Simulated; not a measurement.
# H$_{3}$PSiSn: what the fields show

| atom | x (Å) | y (Å) | z (Å) |
| --- | --- | --- | --- |
| P | -0.6147 | 1.8851 | -0.7844 |
| Si | -0.3445 | -0.1571 | -1.1121 |
| Sn | -1.5449 | 1.4533 | 1.5944 |
| H | 0.2066 | -0.7179 | -2.3812 |
| H | -0.6521 | -1.2735 | -0.1666 |
| H | -1.7627 | 3.2194 | 1.8232 |

Geometry: B3LYP-D3(BJ)/def2-SVP; core potentials replace the inner electrons of Sn.

Level of theory: isolated molecule in a Gaussian basis; Kohn-Sham density functional theory, functional PBE0.

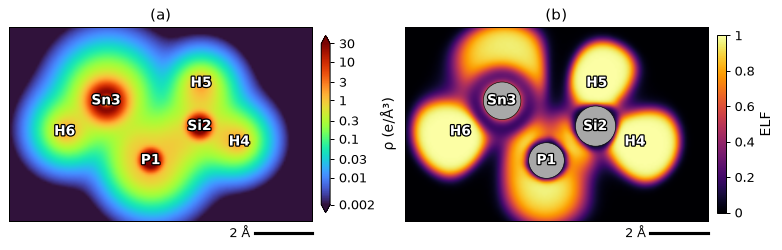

Figure 1. (a) electron density; (b) ELF on the molecular plane. Grey discs cover the atomic cores in the ELF map.

> Read the bonding off the picture.

The section cuts through P, Si, Sn and H sites. Si–P (2.09 Å): the density is about 0.84 e/Å³ at the midpoint; the ELF peaks at about 0.90 between the atoms, as expected for localised, covalent bonding. Sn–P (2.59 Å): ρ is about 0.45 e/Å³ halfway; the ELF peaks at about 0.85 in the valence shell of P, 1.0 Å from its nucleus, and drops to about 0.20 between the two atoms. Si–H (1.49 Å): ρ is about 0.81 e/Å³ halfway; the ELF climbs to about 1 towards the hydrogen, as it does in any bond to H. Sn–H (1.79 Å): the density is about 0.95 e/Å³ at the midpoint; the ELF climbs to about 1 towards the hydrogen. The ELF also peaks beside P1, away from the bonds: lone-pair regions.

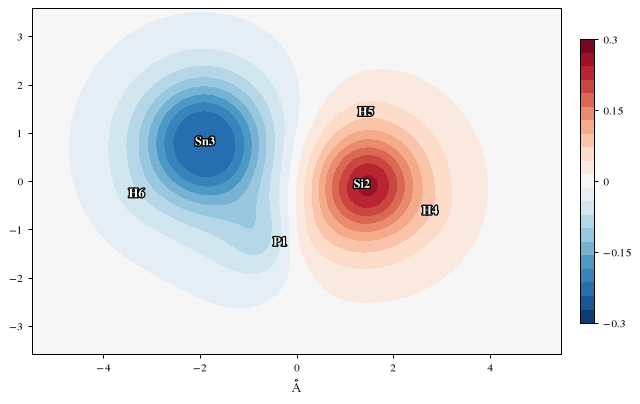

Figure 2. One frontier orbital on a plane 0.8 Å above the molecular plane (values in Å⁻³ᐟ²; the overall sign is arbitrary).

> Which orbital is it: HOMO or LUMO?

The LUMO, at −2.95 eV. It lies mainly on Sn3 (about 60 %), Si2 (about 25 %) and P1 (about 5 %); it changes sign across the molecular plane (π type).

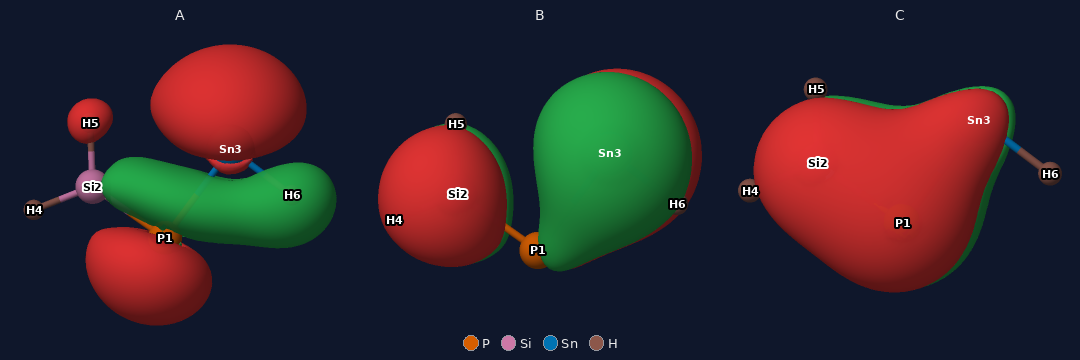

Figure 3. Three frontier orbitals at ±0.06 Å⁻³ᐟ² (green and red are the two phases), in no order.

> Which picture is the HOMO−1, the HOMO and the LUMO?

C is the HOMO−1 (−7.05 eV). It lies mainly on P1 (about 55 %), Si2 (about 35 %) and Sn3 (about 10 %); it changes sign across the molecular plane (π type); π-bonding across P1–Si2. A is the HOMO (−6.26 eV). It lies mainly on Sn3 (about 50 %), P1 (about 35 %) and H6 (about 10 %); it is symmetric in the molecular plane (an in-plane orbital: σ, lone-pair or in-plane π type). B is the LUMO (−2.95 eV). Its weight (Hirshfeld) is mainly on Sn3 (about 60 %), Si2 (about 25 %) and P1 (about 5 %); it changes sign across the molecular plane (π type).

> What is the HOMO–LUMO gap?

3.31 eV between the orbital energies.

Timing: the run behind this (6 atoms in its input) took 10 s of wall time on one thread of Intel Xeon Platinum 8259CL (Skylake/Cascade Lake). Launch command: `dft run input.yaml --threads 1 --pin off --max-ram 2610MiB --events-out events.jsonl --progress --plain --runs-dir runs`. The host was shared, and the program was a development build.
